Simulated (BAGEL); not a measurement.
# SiH2Br− (SMILES [SiH2-]Br): HF/STO-3G (density fitting with qzvpp-jkfit)

What is the vertical ionisation energy of SiH2Br− at HF/STO-3G (density fitting with qzvpp-jkfit)? 

Program for the calculation: BAGEL 1.2.2.

6 further runs of the same task are left out: 2 that didn't finish, 4 set aside as unsound or not needed.

### 1 Starting point

The species is SiH2Br− (4 atoms), meant as a singlet with charge -1. As SMILES, `[SiH2-]Br`. The coordinates come from a GFN2-xTB relaxation.

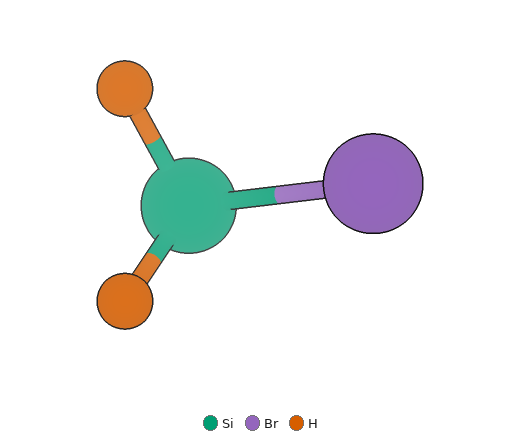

The structure, seen from a chosen angle (silicon teal, bromine purple, hydrogen orange).

### 2 A single-point energy at HF/STO-3G (density fitting with qzvpp-jkfit)

The input, calc.json:

```json
{ "bagel": [

{
  "title": "molecule",
  "basis": "sto-3g",
  "df_basis": "qzvpp-jkfit",
  "angstrom": true,
  "geometry": [
    { "atom": "Si", "xyz": [   -0.191960,   -0.343010,   -0.619410 ] },
    { "atom": "Br", "xyz": [    1.687710,   -0.271360,    0.911070 ] },
    { "atom": "H", "xyz": [   -1.209900,   -0.529990,    0.461390 ] },
    { "atom": "H", "xyz": [   -0.285850,    1.144360,   -0.753060 ] }
  ]
},
{ "title": "hf", "charge": -1 },
{ "title": "print", "file": "orbitals.molden", "orbitals": true }

]}
```

Command:

```console
BAGEL_NUM_THREADS=1 BAGEL calc.json > calc.out
```

The log of the run:

```text
* using 1 threads per process

  ===============================================================
  ===============================================================

  *** Geometry ***

  { "atom" : "Si", "xyz" : [     -0.362752,     -0.648195,     -1.170515 ] },
  { "atom" : "Br", "xyz" : [      3.189310,     -0.512796,      1.721673 ] },
  { "atom" : "H", "xyz" : [     -2.286380,     -1.001536,      0.871901 ] },
  { "atom" : "H", "xyz" : [     -0.540178,      2.162527,     -1.423077 ] },

  Number of auxiliary basis functions:      430

  Since a DF basis is specified, we compute 2- and 3-index integrals:
    o Being stored without compression. Storage requirement is 0.003 GB

  Number of basis functions:       29
  Number of electrons      :       51

    * METHOD: MOLECULE                             0.06

  *** RHF ***

  === Nuclear Repulsion ===
   129.6442434224

      * DIIS with orbital gradients will be used.

  === RHF iteration (sto-3g) ===
      0      -2831.29356810          0.00364788           0.01
      1      -2831.30396929          0.00097974           0.01
      2      -2831.30482023          0.00022582           0.01
      3      -2831.30487504          0.00007095           0.01
      4      -2831.30488011          0.00001199           0.01
      5      -2831.30488025          0.00000177           0.01
      6      -2831.30488025          0.00000020           0.01
      7      -2831.30488025          0.00000002           0.01
      8      -2831.30488025          0.00000000           0.01
    * SCF iteration converged.

    * Permanent dipole moment:
           (   -0.723895,     0.051786,    -0.479458) a.u.

    * METHOD: HF                                   0.13

    * METHOD: PRINT                                0.00

  ===============================================================
```

Wall time 0.36 s (1 thread of AMD EPYC 9R45 (Zen 5), shared host).

### 3 Doublet neutral SiH2Br

The input, input.json:

```json
{ "bagel" : [

{
  "title" : "molecule",
  "basis" : "sto-3g",
  "df_basis" : "qzvpp-jkfit",
  "angstrom" : "true",
  "geometry" : [
    { "atom" : "Si", "xyz" : [      -0.191960,      -0.343010,      -0.619410 ] },
    { "atom" : "Br", "xyz" : [       1.687710,      -0.271360,       0.911070 ] },
    { "atom" : "H", "xyz" : [      -1.209900,      -0.529990,       0.461390 ] },
    { "atom" : "H", "xyz" : [      -0.285850,       1.144360,      -0.753060 ] }
  ]
},

{ "title" : "uhf", "nopen" : 1 },

{ "title" : "print", "file" : "orbitals.molden", "orbitals" : "true" }

]}
```

Command:

```console
BAGEL_NUM_THREADS=1 BAGEL input.json > input.out
```

The log of the run:

```text
* using 1 threads per process

  ===============================================================
  ===============================================================

  *** Geometry ***

  { "atom" : "Si", "xyz" : [     -0.362752,     -0.648195,     -1.170515 ] },
  { "atom" : "Br", "xyz" : [      3.189310,     -0.512796,      1.721673 ] },
  { "atom" : "H", "xyz" : [     -2.286380,     -1.001536,      0.871901 ] },
  { "atom" : "H", "xyz" : [     -0.540178,      2.162527,     -1.423077 ] },

  Number of auxiliary basis functions:      430

  Since a DF basis is specified, we compute 2- and 3-index integrals:
    o Being stored without compression. Storage requirement is 0.003 GB

  Number of basis functions:       29
  Number of electrons      :       51

    * METHOD: MOLECULE                             0.06

  *** Open-shell HF ***

  === Nuclear Repulsion ===
   129.6442434224

      * DIIS with orbital gradients will be used.

  === UHF iteration (sto-3g) ===
      0      -2831.33580003          0.01803846           0.02
      1      -2831.38789428          0.00404033           0.02
      2      -2831.39114180          0.00157113           0.02
      3      -2831.39192408          0.00075670           0.02
      4      -2831.39223662          0.00018457           0.02
      5      -2831.39228811          0.00004178           0.02
      6      -2831.39229639          0.00001976           0.02
      7      -2831.39229834          0.00001259           0.02
      8      -2831.39229926          0.00000342           0.02
      9      -2831.39229931          0.00000041           0.02
     10      -2831.39229932          0.00000018           0.02
     11      -2831.39229932          0.00000013           0.02
     12      -2831.39229932          0.00000009           0.02
     13      -2831.39229932          0.00000004           0.02
     14      -2831.39229932          0.00000003           0.02
     15      -2831.39229932          0.00000001           0.02
    * SCF iteration converged.

    * S^2 (UHF) is 0.7527

    * Permanent dipole moment:
           (    0.962393,     0.339918,     1.202092) a.u.

    * METHOD: UHF                                  0.33

    * METHOD: PRINT                                0.00

  ===============================================================
```

It took 0.56 s on 1 thread of AMD EPYC 9R45 (Zen 5), shared host.

### 4 What came out

At HF/STO-3G (density fitting with qzvpp-jkfit):

| quantity | value |
| --- | --- |
| singlet SiH2Br−: total energy | -2831.30488 Eh |
| singlet SiH2Br−: HOMO energy | 1.74 eV |
| singlet SiH2Br−: LUMO energy | 16.61 eV |
| singlet SiH2Br−: HOMO–LUMO gap (to an unbound level, set by the basis) | 14.87 eV |
| doublet neutral SiH2Br: total energy | -2831.39230 Eh |
| doublet neutral SiH2Br: dipole moment | 4.01 D |
| doublet neutral SiH2Br: ⟨S²⟩ | 0.753 |
| vertical detachment energy (to the doublet neutral) | -2.379 eV |

In words: The species is unbound against losing an electron at this level, by 2.38 eV (−230 kJ/mol); missing correlation or diffuse functions can give that sign where the real anion is bound. In a minimal basis such a difference can be off by several eV, whatever the method. The HOMO (singlet SiH2Br−) lies at positive energy, 1.74 eV: the electron is unbound at this level or held by a compact basis; values depend on the basis.
